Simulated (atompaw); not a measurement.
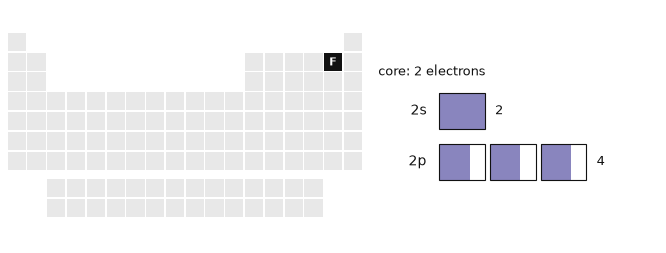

Left, the place of fluorine in the periodic table; right, the valence shells of the reference configuration: a box for each of the 2l + 1 orbitals, shaded by the share of the shell that is filled, with the electron count at the right.

## Pseudopotential generation for F

System: fluorine (F, Z = 9), core [He], reference valence 2s2 2p4 (an ion of charge +1), valence charge 7.
Method: PAW (atompaw) potential, PBE, non-relativistic, made with atompaw 4.2.0.5.

## Input file
```
F 9
GGA-PBE loggrid 1500 logderivrange -5 5 251
2 2 0 0 0 0
2 1 4
0 0 0
c
v
v
2
0.90 0.70 0.65 0.85
y
0.7
n
y
0.15
n
y
0.35
y
1.35
n
bloechl besselshape
bessel
```

The lines that ask for output files, and the closing END, are left off the end of the input.

Hardware: 1 CPU thread, shared host.

Launched with:
```bash
atompaw < F.input > F.log
```

## The program's output
```
 Completed calculations for F (AE)

 Exchange-correlation type: GGA, Perdew-Burke-Ernzerhof

 Radial integration grid is logarithmic
 r0 =   8.4897475E-04 h =   7.6407728E-03   n =      1500 rmax =   8.0000000E+01

 Non-relativistic calculation

 AEatom converged in  20 iterations
   nz     =   9.00
   delta  =       4.922528264837E-17

 All Electron Orbital energies:
  n  l      occupancy      energy
  1  0      2.0000000E+00 -5.0228498E+01
  2  0      2.0000000E+00 -3.4765308E+00
  2  1      4.0000000E+00 -2.0813622E+00

 Total energy
   Total                    :     -197.87542699870011

 ---
 Completed calculations for F (SC)

 Exchange-correlation type: GGA, Perdew-Burke-Ernzerhof

 Radial integration grid is logarithmic
 r0 =   8.4897475E-04 h =   7.6407728E-03   n =      1500 rmax =   8.0000000E+01

 Non-relativistic calculation

 SCatom converged in   1 iterations
   nz     =   9.00
   delta  =       1.504001575971E-17

 Valence Electron Orbital energies:
  n  l      occupancy      energy
   2  0      2.0000000E+00 -3.4765308E+00
   2  1      4.0000000E+00 -2.0813622E+00

 Total energy
   Total                    :     -197.87542699912584
   Valence                  :      -57.60530587419040

 PAW parameters:
       lmax =            2
         rc =   0.90119107382328778
        irc =          913
   rc_shape =   0.70015490241366973
    rc_vloc =   0.65356913788120807
    rc_core =   0.85421262218732064

iter nodes cp cpmin cpmax 999 1 3.0252063E+01 2.9267617E+01 1.0000000E+02
iter nodes del 999 1 -1.0391977934390311
bsolv iter cp 1000 29.323417863438383
iter nodes cp cpmin cpmax 1000 1 2.9323418E+01 2.9267617E+01 1.0000000E+02
iter nodes del 1000 1 -1.7879181662023280
terminating projector 1000
```

## Outcome

```
quantity                value
 outcome  ended with an error
```

## What went wrong

The generator stopped with the message “atompaw: terminating projector 1000”. In words: the iteration for the Blöchl projector did not settle.

Cost: the atompaw run behind this lasted 0.12 s of wall time on one thread (processor not recorded).
